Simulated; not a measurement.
# Geometry relaxation of TiH$_{2}$ClOF$_{3}$

The run: geometry relaxation of TiH$_{2}$ClOF$_{3}$. Method and program: RKS PBE0/def2-SVP.

It belongs to a series of runs on one base structure; here: end point A relaxed.

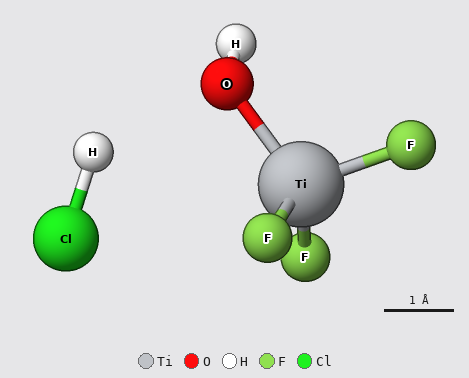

*The structure as given in the input (ball-and-stick view, seen at a tilt). Sticks mark near contacts.*

Bond lengths as drawn: Cl–H 1.33 Å, F–Ti 1.73 Å, H–O 0.97 Å and O–Ti 1.86 Å.

**Input file**
```yaml
crystal:
  periodic: [false, false, false]
  atoms:
    - { symbol: Ti, position_ang: [-0.121299, 0.129625, -0.009671] }
    - { symbol: O, position_ang: [-0.128188, 0.06026, 1.851861] }
    - { symbol: H, position_ang: [-0.939298, 0.004912, 2.376537] }
    - { symbol: F, position_ang: [1.490878, 0.272454, -0.606645] }
    - { symbol: F, position_ang: [-1.001131, 1.537718, -0.484884] }
    - { symbol: F, position_ang: [-0.979388, -1.205769, -0.691149] }
    - { symbol: Cl, position_ang: [1.668432, -2.639637, 1.35557] }
    - { symbol: H, position_ang: [1.221595, -1.659164, 2.141082] }
basis:
  gaussian: { orbitals: def2-SVP }
hamiltonian:
  xc: pbe0
relax:
  f_tol: 0.03
  max_steps: 50
```

Launched with:
```bash
dft run input.yaml --threads 4 --pin off --max-ram 5120MiB --backend cpu --events-out ev --progress --plain --runs-dir out
```

**Log**
```
The last accepted step is kept in [file] (removed where the run ends without a failure and the disk answers)
Engine: dft, aarch64-unknown-linux-gnu
Functional definition: PBE0
  parameter a = 0.25
  parameter kappa = 0.804
  parameter beta = 0.06672455060314922
  exchange = (1 - a)*pbe_x(kappa = kappa, mu = beta*pi^2/3) + a*exact_x
  correlation = pbe_c(beta = beta)
1235 factors; integrals over basis functions are off by at most 4.1e-4 eV
mean field evaluation 1: about -45829.4121 eV, gradient 8.0e1 eV
mean field evaluation 2: about -45551.7751 eV, gradient 4.1e2 eV
mean field evaluation 4: about -45839.9479 eV, gradient 2.4e1 eV
mean field evaluation 8: about -45841.0470 eV, gradient 5.3e-1 eV
mean field evaluation 16: about -45841.0943 eV, gradient 2.4e-4 eV
mean field -45841.09428220 eV, -1684.6291426611 hartree, gradient 6.4e-5 eV, S^2 0.000000; 0 other end points of the search recorded, 0 dependent functions left out
the calculation of the forces begins
reference -45841.09435872 eV, -1684.6291454733 hartree; 38, 38 occupied and 77, 77 virtual orbitals, 1235 factors
relax step   1: F+E_penalty+E_count = -45841.09428220 eV  Δ(F+E_penalty+E_count) = +0.000e0 eV  max|allowed force component| = 1.742e0 eV/Å  Δτ_max = 0.0000 Å  (30 SCF iters, accepted)
these checks for a lower state are left out or cut short: starts, cluster_reference, orbital_swaps, neighbouring_geometries, increment
1235 factors; integrals over basis functions are off by at most 5.5e-4 eV
mean field -45841.19004993 eV, -1684.6326620604 hartree, gradient 2.0e-5 eV, S^2 0.000000; 0 other end points of the search recorded, 0 dependent functions left out
[... from here on the field's lines of each further geometry are left out, up to the last ...]
relax step   2: F+E_penalty+E_count = -45841.19004993 eV  Δ(F+E_penalty+E_count) = -9.577e-2 eV  max|allowed force component| = 5.168e-1 eV/Å  Δτ_max = 0.1947 Å  (34 SCF iters, accepted)
relax step   3: F+E_penalty+E_count = -45841.18827755 eV  Δ(F+E_penalty+E_count) = +1.772e-3 eV  max|allowed force component| = 7.160e-1 eV/Å  Δτ_max = 0.1928 Å  (33 SCF iters, rejected (line search))
relax step   4: F+E_penalty+E_count = -45841.21314100 eV  Δ(F+E_penalty+E_count) = -2.309e-2 eV  max|allowed force component| = 3.555e-1 eV/Å  Δτ_max = 0.0964 Å  (33 SCF iters, accepted)
relax step   5: F+E_penalty+E_count = -45841.17953314 eV  Δ(F+E_penalty+E_count) = +3.361e-2 eV  max|allowed force component| = 1.618e0 eV/Å  Δτ_max = 0.1000 Å  (34 SCF iters, rejected (line search))
relax step   6: F+E_penalty+E_count = -45841.22021667 eV  Δ(F+E_penalty+E_count) = -7.076e-3 eV  max|allowed force component| = 8.755e-2 eV/Å  Δτ_max = 0.0484 Å  (34 SCF iters, accepted)
relax step   7: F+E_penalty+E_count = -45841.22290795 eV  Δ(F+E_penalty+E_count) = -2.691e-3 eV  max|allowed force component| = 3.066e-2 eV/Å  Δτ_max = 0.0488 Å  (34 SCF iters, accepted)
relax step   8: F+E_penalty+E_count = -45841.22489418 eV  Δ(F+E_penalty+E_count) = -1.986e-3 eV  max|allowed force component| = 5.122e-2 eV/Å  Δτ_max = 0.0650 Å  (34 SCF iters, accepted)
relax step   9: F+E_penalty+E_count = -45841.22552991 eV  Δ(F+E_penalty+E_count) = -6.357e-4 eV  max|allowed force component| = 8.727e-2 eV/Å  Δτ_max = 0.0446 Å  (33 SCF iters, accepted)
relax step  10: F+E_penalty+E_count = -45841.22696151 eV  Δ(F+E_penalty+E_count) = -1.432e-3 eV  max|allowed force component| = 6.945e-2 eV/Å  Δτ_max = 0.0618 Å  (34 SCF iters, accepted)
relax step  11: F+E_penalty+E_count = -45841.22726825 eV  Δ(F+E_penalty+E_count) = -3.067e-4 eV  max|allowed force component| = 1.342e-1 eV/Å  Δτ_max = 0.0400 Å  (33 SCF iters, accepted)
relax step  12: F+E_penalty+E_count = -45841.22763079 eV  Δ(F+E_penalty+E_count) = -3.625e-4 eV  max|allowed force component| = 7.267e-2 eV/Å  Δτ_max = 0.0311 Å  (33 SCF iters, accepted)
the calculation of the forces begins
reference -45841.22794500 eV, -1684.6340546786 hartree; 38, 38 occupied and 77, 77 virtual orbitals, 1235 factors
relax step  13: F+E_penalty+E_count = -45841.22786766 eV  Δ(F+E_penalty+E_count) = -2.369e-4 eV  max|allowed force component| = 2.249e-2 eV/Å  Δτ_max = 0.0098 Å  (27 SCF iters, accepted)
```

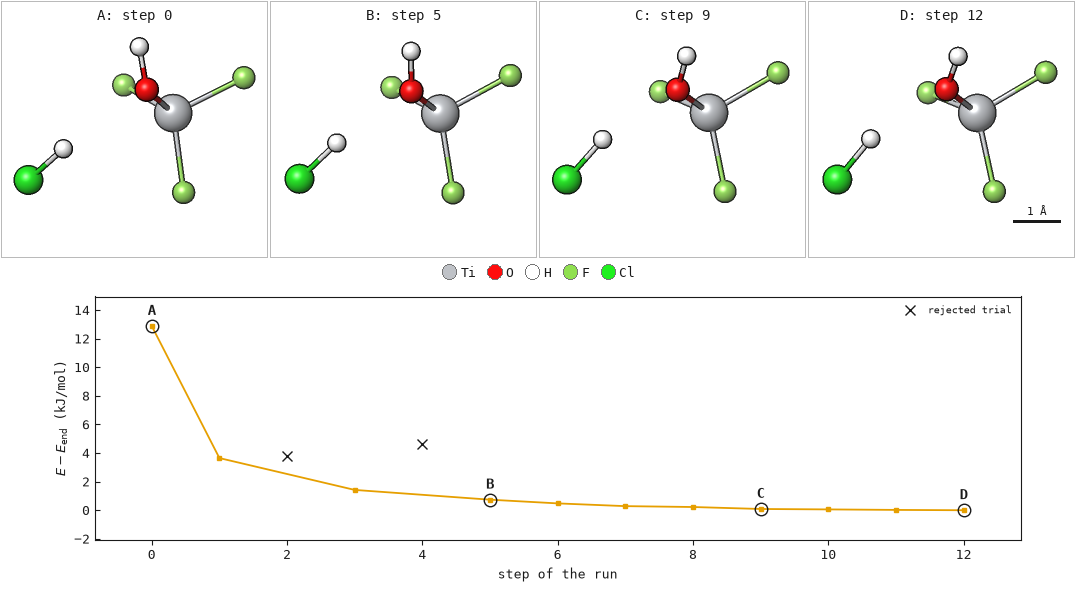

*Frames of the relaxation (ball-and-stick view, seen at a tilt) above the curves, on which the letters mark them (the first geometry is step 0 here and step 1 in the log).*

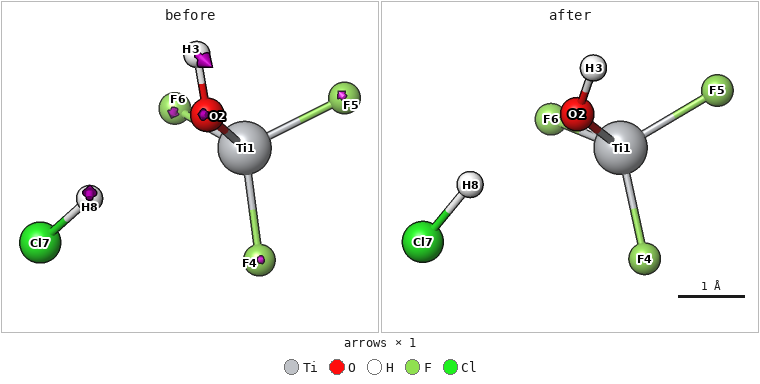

*Before (left) and after (right) the relaxation, at one scale (ball-and-stick view, seen at a tilt). The pink arrows give the displacements, at true length.*

The atom that moves furthest after the best rigid fit is H3 (0.40 Å). Largest moves by element: H 0.40 Å, O 0.20 Å, F 0.19 Å, Cl 0.07 Å, Ti 0.06 Å. Distances before and after: Ti1–O2 1.863 → 1.783 Å, Cl7–H8 1.333 → 1.298 Å, Ti1–F4 1.725 → 1.730 Å. Among the angles that change: Ti1–O2–H3 123.2° → 132.5°. After 12 geometry steps the energy has fallen by 12.9 kJ/mol. The largest force component goes from 1.7 to 0.022 eV/Å. The line search rejected the trial steps at points 2, 4 (counted from 0) and went back. (Atoms are counted from 1 in the order of the input.)

```
1235 factors; integrals over basis functions are off by at most 5.5e-4 eV
mean field -45841.22786766 eV, -1684.6340518363 hartree, gradient 7.7e-6 eV, S^2 0.000000; 1 other end points of the search recorded, 0 dependent functions left out
the calculation of the forces begins
reference -45841.22794500 eV, -1684.6340546786 hartree; 38, 38 occupied and 77, 77 virtual orbitals, 1235 factors
Total energy: -45841.22794500 eV, -1684.6340546786 hartree
Atom 0 at    -0.122085     0.070170     0.000506 Å, force    -0.003309    -0.007523     0.005434 eV/Å
Atom 1 at    -0.166346    -0.122999     1.772886 Å, force    -0.022491     0.004964     0.019262 eV/Å
Atom 2 at    -0.690927     0.302300     2.461610 Å, force     0.018562    -0.007932    -0.019267 eV/Å
Atom 3 at     1.489481     0.369225    -0.552923 Å, force    -0.001477     0.004288    -0.005991 eV/Å
Atom 4 at    -1.086493     1.456362    -0.369365 Å, force     0.004792    -0.001212    -0.001441 eV/Å
Atom 5 at    -0.842705    -1.286051    -0.797974 Å, force     0.004430     0.005717     0.001410 eV/Å
Atom 6 at     1.666639    -2.590384     1.394717 Å, force    -0.016588     0.020561     0.013178 eV/Å
Atom 7 at     0.964037    -1.698225     2.023244 Å, force     0.016081    -0.018863    -0.012584 eV/Å
Dipole moment:    -0.344456     0.338920     0.510468 e Å
```

**Trajectory as extended XYZ (Å, eV, eV/Å), 13 frames, from step=1 to step=13**
```
8
Properties=species:S:1:pos:R:3:forces:R:3 step=1 energy=-45841.09428
Ti   -0.1213    0.1296   -0.0097    0.0092  -0.0813   1.7420
O    -0.1282    0.0603    1.8519   -0.0134  -0.0861  -1.6615
H    -0.9393    0.0049    2.3765    0.1028   0.0372  -0.0496
F     1.4909    0.2725   -0.6066    0.0019  -0.0032   0.0001
F    -1.0011    1.5377   -0.4849   -0.0119   0.0005   0.0004
F    -0.9794   -1.2058   -0.6911    0.0079   0.0055  -0.0052
Cl    1.6684   -2.6396    1.3556   -0.4011   0.8860   0.6845
H     1.2216   -1.6592    2.1411    0.3046  -0.7585  -0.7107
8
Properties=species:S:1:pos:R:3:forces:R:3 step=2 energy=-45841.19005
Ti   -0.0960    0.0881    0.0204    0.1382  -0.0556   0.4775
O    -0.0807   -0.0126    1.8318   -0.1800   0.0134  -0.5168
H    -0.8851   -0.0331    2.3679    0.0741   0.0511   0.0572
F     1.5091    0.2340   -0.5946    0.0260   0.0418  -0.0225
F    -0.9739    1.5095   -0.4207   -0.0369   0.0324   0.0204
F    -0.9707   -1.2272   -0.6792   -0.0495  -0.0337  -0.0110
Cl    1.6191   -2.5149    1.3506   -0.1222   0.2435   0.2448
H     1.0898   -1.5434    2.0566    0.1503  -0.2929  -0.2496
8
Properties=species:S:1:pos:R:3:forces:R:3 step=3 energy=-45841.18828 accepted=F
Ti   -0.1041    0.1035    0.0126   -0.0268   0.1802  -0.0495
O    -0.0822   -0.0187    1.8027   -0.1022  -0.0994  -0.1622
H    -0.8756   -0.0077    2.3557    0.1085   0.0067   0.0809
F     1.4934    0.2799   -0.6173    0.0440  -0.0450   0.0225
F    -1.0012    1.5260   -0.3902   -0.0016  -0.0198   0.0319
F    -0.9814   -1.2050   -0.6992    0.0125  -0.0617   0.0176
Cl    1.6863   -2.6269    1.4924   -0.3984   0.7160   0.2707
H     1.0765   -1.5507    1.9760    0.3640  -0.6770  -0.2118
8
Properties=species:S:1:pos:R:3:forces:R:3 step=4 energy=-45841.21314
Ti   -0.1027    0.0879    0.0052    0.0275   0.0049   0.0332
O    -0.0926   -0.0276    1.7915   -0.3555  -0.0318   0.1478
H    -0.8408    0.0424    2.4083    0.3043   0.0178  -0.2150
F     1.5048    0.2849   -0.5992   -0.0145  -0.0071   0.0023
F    -1.0130    1.5015   -0.3974   -0.0145   0.0038  -0.0026
F    -0.9474   -1.2362   -0.7266    0.0306   0.0322   0.0443
Cl    1.6382   -2.5632    1.4050   -0.0074   0.0211   0.0372
H     1.0652   -1.5892    2.0458    0.0297  -0.0409  -0.0473
8
Properties=species:S:1:pos:R:3:forces:R:3 step=5 energy=-45841.17953 accepted=F
Ti   -0.1235    0.1146   -0.0087   -0.1275  -0.2592   0.2032
O    -0.1598   -0.0956    1.7621    1.4716  -0.4032  -1.6183
H    -0.7771    0.1137    2.4232   -1.4223   0.4892   1.5376
F     1.5080    0.2650   -0.5571    0.0141   0.0610  -0.0546
F    -1.0397    1.5270   -0.3956    0.0159   0.0755  -0.0335
F    -0.9419   -1.2294   -0.7294    0.0472   0.0624  -0.0723
Cl    1.7099   -2.5908    1.4674    0.0135  -0.0091  -0.0061
H     1.0357   -1.6039    1.9707   -0.0125  -0.0167   0.0439
8
Properties=species:S:1:pos:R:3:forces:R:3 step=6 energy=-45841.22022
Ti   -0.1095    0.0921    0.0009   -0.0243  -0.0256  -0.0267
O    -0.1169   -0.0555    1.7782   -0.0876  -0.0102   0.0720
H    -0.8231    0.0852    2.4225    0.0771   0.0154  -0.0495
F     1.5045    0.2861   -0.5880   -0.0053   0.0021  -0.0045
F    -1.0231    1.5060   -0.3935   -0.0032   0.0116  -0.0047
F    -0.9414   -1.2360   -0.7369    0.0311   0.0270   0.0115
Cl    1.6599   -2.5773    1.4224    0.0316  -0.0365  -0.0112
H     1.0612   -1.6001    2.0271   -0.0194   0.0163   0.0132
8
Properties=species:S:1:pos:R:3:forces:R:3 step=7 energy=-45841.22291
Ti   -0.1199    0.0983   -0.0064   -0.0156  -0.0225   0.0012
O    -0.1335   -0.0737    1.7669   -0.0171  -0.0216   0.0307
H    -0.8024    0.1219    2.4339    0.0212   0.0182  -0.0156
F     1.4981    0.2890   -0.5861   -0.0144   0.0060  -0.0070
F    -1.0323    1.5155   -0.3926    0.0034   0.0088  -0.0029
F    -0.9406   -1.2309   -0.7529    0.0236   0.0109  -0.0066
Cl    1.7020   -2.5867    1.4453   -0.0131   0.0116   0.0132
H     1.0403   -1.6330    2.0245    0.0119  -0.0114  -0.0130
8
Properties=species:S:1:pos:R:3:forces:R:3 step=8 energy=-45841.22489
Ti   -0.1293    0.0928   -0.0038    0.0248   0.0002  -0.0344
O    -0.1508   -0.0970    1.7678   -0.0430   0.0015   0.0493
H    -0.7779    0.1806    2.4472    0.0512  -0.0090  -0.0393
F     1.4875    0.3003   -0.5799    0.0013   0.0127   0.0095
F    -1.0427    1.5108   -0.3848   -0.0080  -0.0055   0.0079
F    -0.9141   -1.2405   -0.7787   -0.0145  -0.0056  -0.0005
Cl    1.7076   -2.5966    1.4454   -0.0160   0.0213   0.0095
H     1.0313   -1.6500    2.0193    0.0042  -0.0157  -0.0020
8
Properties=species:S:1:pos:R:3:forces:R:3 step=9 energy=-45841.22553
Ti   -0.1249    0.0885   -0.0137   -0.0609   0.0111   0.0866
O    -0.1503   -0.1092    1.7576    0.0779  -0.0574  -0.0873
H    -0.7475    0.2125    2.4400   -0.0597   0.0433   0.0726
F     1.4907    0.3289   -0.5799    0.0194   0.0010  -0.0255
F    -1.0628    1.4980   -0.3641    0.0127   0.0013  -0.0223
F    -0.9066   -1.2463   -0.7901    0.0200  -0.0089  -0.0204
Cl    1.7062   -2.6027    1.4575   -0.0142   0.0148   0.0010
H     1.0068   -1.6695    2.0254    0.0046  -0.0051  -0.0047
8
Properties=species:S:1:pos:R:3:forces:R:3 step=10 energy=-45841.22696
Ti   -0.1290    0.0838   -0.0084    0.0231   0.0029  -0.0694
O    -0.1575   -0.1259    1.7603   -0.0280   0.0101   0.0675
H    -0.7022    0.2472    2.4637    0.0222  -0.0036  -0.0317
F     1.4823    0.3552   -0.5779   -0.0259  -0.0023   0.0208
F    -1.0779    1.4829   -0.3704    0.0020  -0.0098   0.0082
F    -0.8680   -1.2618   -0.8079    0.0029   0.0082   0.0117
Cl    1.6853   -2.6028    1.4490   -0.0142   0.0184   0.0097
H     0.9786   -1.6781    2.0242    0.0177  -0.0240  -0.0167
8
Properties=species:S:1:pos:R:3:forces:R:3 step=11 energy=-45841.22727
Ti   -0.1275    0.0775   -0.0034    0.0245  -0.0080  -0.0473
O    -0.1651   -0.1255    1.7670   -0.0953   0.0616   0.1342
H    -0.6881    0.2841    2.4700    0.0956  -0.0665  -0.1292
F     1.4843    0.3670   -0.5634   -0.0291   0.0009   0.0175
F    -1.0869    1.4677   -0.3716    0.0024  -0.0078   0.0043
F    -0.8462   -1.2777   -0.8058    0.0029   0.0188   0.0171
Cl    1.6755   -2.6027    1.4250   -0.0169   0.0226   0.0083
H     0.9657   -1.6899    2.0149    0.0159  -0.0216  -0.0050
8
Properties=species:S:1:pos:R:3:forces:R:3 step=12 energy=-45841.22763
Ti   -0.1230    0.0732   -0.0013    0.0107  -0.0265   0.0150
O    -0.1636   -0.1217    1.7708   -0.0607   0.0368   0.0690
H    -0.6926    0.2930    2.4644    0.0541  -0.0330  -0.0727
F     1.4895    0.3670   -0.5553   -0.0096   0.0090  -0.0051
F    -1.0871    1.4596   -0.3707    0.0020   0.0012  -0.0054
F    -0.8422   -1.2854   -0.7972    0.0005   0.0154   0.0010
Cl    1.6637   -2.5921    1.3983   -0.0116   0.0165   0.0147
H     0.9669   -1.6932    2.0238    0.0146  -0.0194  -0.0165
8
Properties=species:S:1:pos:R:3:forces:R:3 step=13 energy=-45841.22787
Ti   -0.1221    0.0702    0.0005   -0.0033  -0.0075   0.0054
O    -0.1663   -0.1230    1.7729   -0.0225   0.0050   0.0193
H    -0.6909    0.3023    2.4616    0.0186  -0.0079  -0.0193
F     1.4895    0.3692   -0.5529   -0.0015   0.0043  -0.0060
F    -1.0865    1.4564   -0.3694    0.0048  -0.0012  -0.0014
F    -0.8427   -1.2861   -0.7980    0.0044   0.0057   0.0014
Cl    1.6666   -2.5904    1.3947   -0.0166   0.0206   0.0132
H     0.9640   -1.6982    2.0232    0.0161  -0.0189  -0.0126
```

**Key numbers**

- outcome: converged
- total energy: −45841.2279 eV
- mean-field energy: −45841.2279 eV
- largest force (length of the vector) at the end: 0.030 eV/Å
- hardware: 4 threads of Arm Neoverse V1, 24 GiB of memory available, shared host
- wall time: 35 s (CPU time 2.2 min)
- peak memory: 0.31 GiB
